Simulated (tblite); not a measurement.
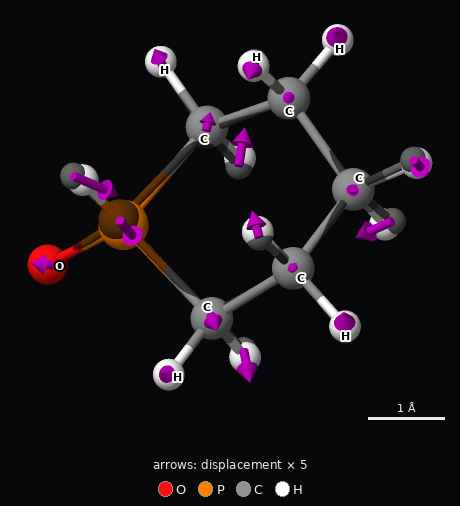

This is a relaxation of C5H11OP. The starting structure is drawn faded, the final one solid; purple arrows show the displacements, magnified 5 times. The two geometries are superimposed by the best rigid fit.

The picture is a ball-and-stick view, seen at a tilt.

The calculation used GFN2-xTB geometry optimisation, gas phase (tblite 0.8.0). 

Question: What happened in the run?

Answer: The atom that moves furthest after the best rigid fit is an H atom (0.16 Å). By element the largest moves are H 0.16 Å, P 0.15 Å, C 0.06 Å, O 0.06 Å. Near-neighbour distances that change, for instance: O–P 1.522 → 1.465 Å, C–P 1.804 → 1.825 Å, C–C 1.539 → 1.522 Å, C–H 1.082 → 1.093 Å. Among the angles between lasting bonds that change: C–P–H 111.0° → 103.3°, O–P–C 108.2° → 115.6°, O–P–C 108.8° → 115.6°. Over 49 geometry steps the energy falls by 0.314 eV.

Timing: the GFN2-xTB geometry optimisation behind this (18 atoms in its input) took 0.29 s of wall time on one thread of Arm Neoverse V1, with a peak memory of 0.18 GiB. The host was shared, so the time is rough.
